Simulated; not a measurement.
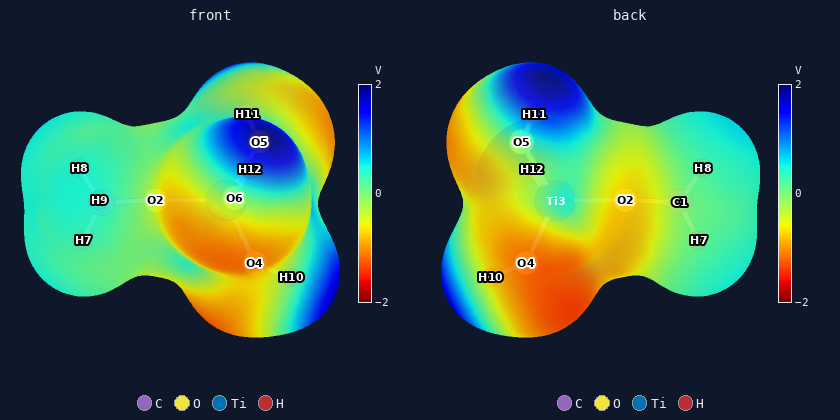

*CH₆O₄Ti (SMILES C[O][Ti]([OH])([OH])[OH]). The molecular electrostatic potential painted on the density surface at 0.001 e/bohr³, seen from the front and from behind; red is negative and blue positive.*

Geometry: PBE0-D4/def2-TZVP.

Method: RKS PBE0-D4/def2-TZVPP.

Input file:

```
crystal:
  periodic: [false, false, false]
  atoms:
    - {symbol: C, position_ang: [-0.179286, -1.428325, 1.635235]}
    - {symbol: O, position_ang: [0.098823, -0.903188, 0.376086]}
    - {symbol: Ti, position_ang: [0.218297, 0.510760, -0.686974]}
    - {symbol: O, position_ang: [1.965403, 0.745722, -1.104661]}
    - {symbol: O, position_ang: [-0.777358, 0.274745, -2.173198]}
    - {symbol: O, position_ang: [-0.407232, 1.977487, 0.158854]}
    - {symbol: H, position_ang: [0.736688, -1.823160, 2.086095]}
    - {symbol: H, position_ang: [-0.902682, -2.245536, 1.547704]}
    - {symbol: H, position_ang: [-0.594868, -0.662138, 2.298481]}
    - {symbol: H, position_ang: [2.367315, 1.481438, -1.568316]}
    - {symbol: H, position_ang: [-1.261806, -0.482848, -2.500805]}
    - {symbol: H, position_ang: [-1.186394, 2.499844, -0.034498]}
basis:
  gaussian: {orbitals: def2-TZVPP}
hamiltonian: {xc: pbe0, dispersion: d4}
output: {orbitals: {seedname: orbitals}}
```

Launched as:

```sh
dft run in.yaml --threads 4 --pin off --events-out ev --progress --plain --max-ram 11315MiB
```

> Where is the surface potential most negative and most positive?

The most negative region (about −1.4 V, or −32 kcal/mol for a unit charge) lies over O4, the most positive (about +1.9 V, or +44 kcal/mol for a unit charge) over H11 and H12. O4 is a likely acceptor of a hydrogen bond.

The PBE0-D4/def2-TZVPP single point behind this (12 atoms in its input) needed 6.5 s of wall time on 4 threads of Arm Neoverse V2. The host was shared, and the program was a development build.
